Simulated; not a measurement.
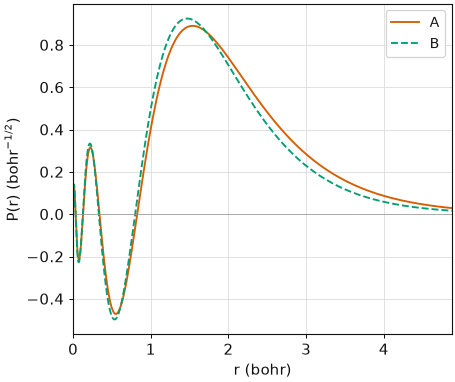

Two nuclei with the same 55 electrons, [Xe] 6s1 (high spin), were computed: Ba⁺; Cs. Level of theory: scalar-relativistic Kohn-Sham, exchange-only LDA, spin-polarised, spherical densities, finite nucleus. Computed with the in-house radial solver.

The plot shows P(r) = r R(r) of the 5s up orbital in both runs (large components where relativistic).

**Which curve belongs to which run?**

A is Cs (⟨r⟩ = 1.74 bohr, eigenvalue −25.6 eV); B is Ba⁺ (⟨r⟩ = 1.64 bohr, eigenvalue −38.1 eV). The larger nuclear charge pulls the orbital in.

Timing: of two timed runs behind this, the shorter took 7.2 s of wall time and the longer 11 s, on one thread (processor not recorded).
